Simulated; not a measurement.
CH3ClZn···CH4

Input

```
crystal:
  periodic: [false, false, false]
  atoms:
    - {symbol: Zn, position_ang: [-1.664275, -0.066390, 0.080711]}
    - {symbol: C, position_ang: [1.529474, 1.154000, 0.565073]}
    - {symbol: C, position_ang: [-0.985333, -1.599960, -0.865087]}
    - {symbol: H, position_ang: [0.700659, 1.736021, 0.968995]}
    - {symbol: Cl, position_ang: [-2.462163, 1.595381, 1.110192]}
    - {symbol: H, position_ang: [1.429735, 1.067402, -0.517365]}
    - {symbol: H, position_ang: [2.467154, 1.657985, 0.797260]}
    - {symbol: H, position_ang: [1.538593, 0.159867, 1.013130]}
    - {symbol: H, position_ang: [-1.400175, -1.639274, -1.873861]}
    - {symbol: H, position_ang: [0.102162, -1.545565, -0.936331]}
    - {symbol: H, position_ang: [-1.255730, -2.519366, -0.342718]}
basis:
  gaussian: {orbitals: def2-TZVPP}
hamiltonian: {xc: pbe0, dispersion: d4}
output: {orbitals: {seedname: orbitals}}
```

Launched as:

```sh
dft run in.yaml --threads 8 --pin off --events-out ev --progress --plain --max-ram 19148MiB
```

The product side of a reaction path; geometry: PBE0-D4/def2-TZVP.

Level of theory: RKS PBE0-D4/def2-TZVPP.

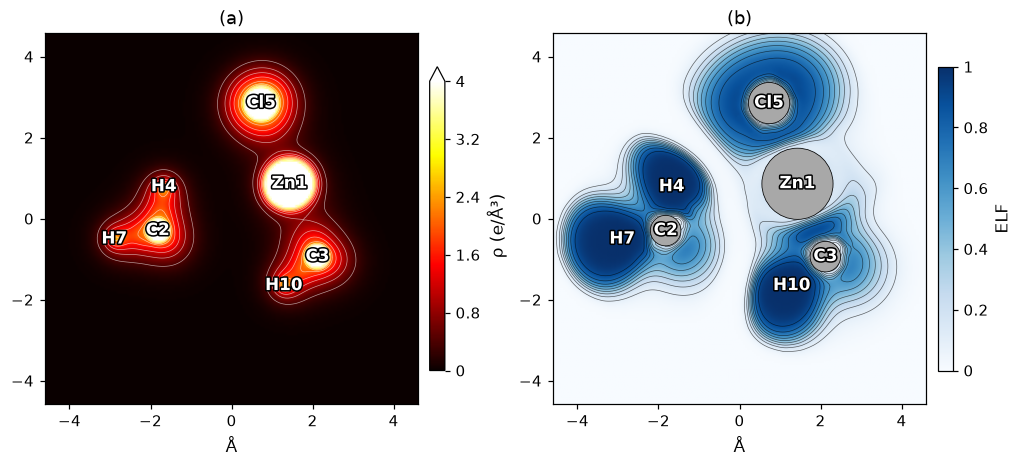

Figure 1. (a) total electron density; (b) ELF on the plane of atoms Zn1, C3 and H10. Grey discs cover the atomic cores in the ELF map.

Describe what can be read from this map.

- The plane passes through Zn, C, H and Cl nuclei.
- C2···Zn1 (3.45 Å): the density falls to about 0.03 e/Å³ on the way; the ELF dips to about 0 between them.
- C–Zn (1.93 Å): ρ is about 0.8 e/Å³ halfway; the ELF peaks at about 0.90 in the valence shell of C, 0.7 Å from its nucleus, and is about 0.45 at the midpoint.
- Zn–Cl (2.11 Å): the density is about 0.73 e/Å³ at the midpoint; the ELF peaks at about 0.80 in the valence shell of Cl, 0.8 Å from its nucleus, and is about 0.50 at the midpoint.
- C–H (1.09 Å): the density is about 2 e/Å³ at the midpoint; the ELF climbs to about 1 towards the hydrogen, as it does in any bond to H (a covalent bond by its length).
- The ELF also peaks beside Cl5, away from the bonds: lone-pair regions.

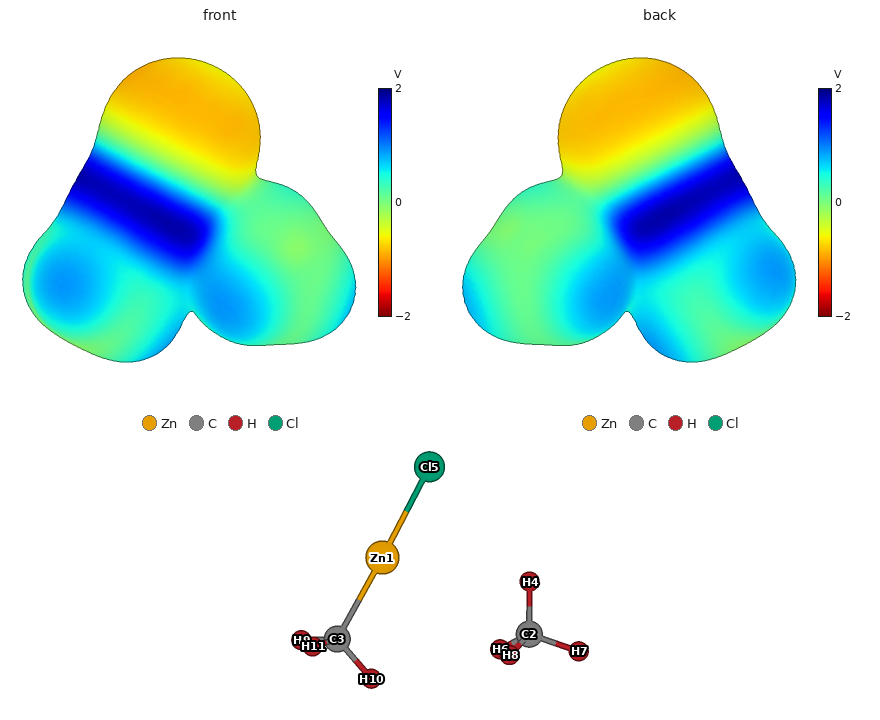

Figure 2. The electrostatic potential painted on the density surface at 0.002 e/bohr³, seen from the front and from behind; the colour scale runs from red (negative) to blue (positive). The bare structure is drawn below in the same view.

Which sites attract a positive test charge, and which a negative one?

A positive charge is drawn to the negative regions and a negative charge to the positive ones. The most negative region (about −0.9 V) lies over Cl5, the most positive (about +1.8 V) over Zn1.

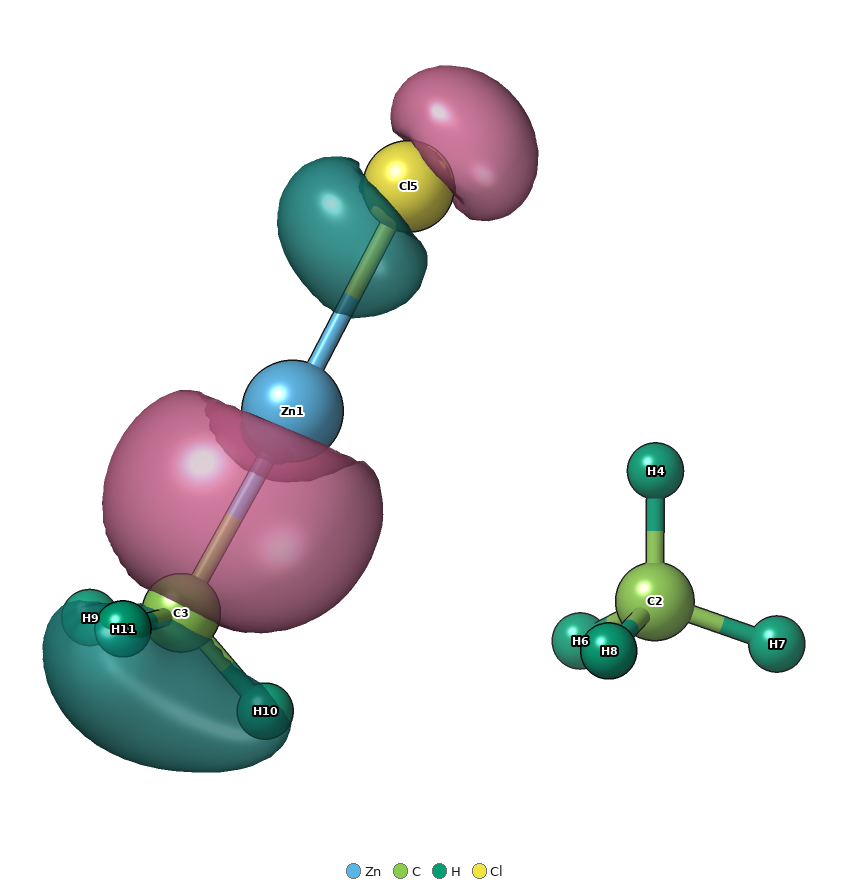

Figure 3. One frontier orbital at ±0.15 Å⁻³ᐟ² (teal and pink are the two phases), seen across its widest extent.

Which orbital is it: HOMO or LUMO?

The HOMO, at −8.50 eV. Its weight (Hirshfeld) is mainly on C3 (about 45 %), Zn1 (about 25 %) and Cl5 (about 15 %).

The PBE0-D4/def2-TZVPP run behind this (11 atoms in its input) took 2.4 s of wall time on 8 threads of Arm Neoverse V1. The host was shared, and the program was a development build.
